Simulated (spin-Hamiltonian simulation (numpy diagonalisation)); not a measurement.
# Mn⁴⁺: resonance fields against angle

Each point is a computed resonance of Mn⁴⁺ at 9.4 GHz for one direction of the field in the xy plane; larger points absorb more strongly. Spin S = 3/2; g = 1.9886, 1.9873 and 1.9892 along x, y and z; D = 1390 MHz; E = 139 MHz. Nuclei are left out.

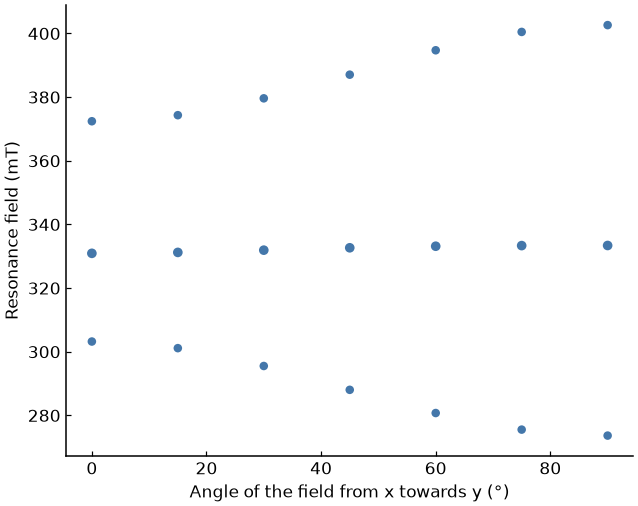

A spin of 3/2 has three allowed transitions in a strong field. With the field along x the lines run from 303.2 to 372.4 mT.
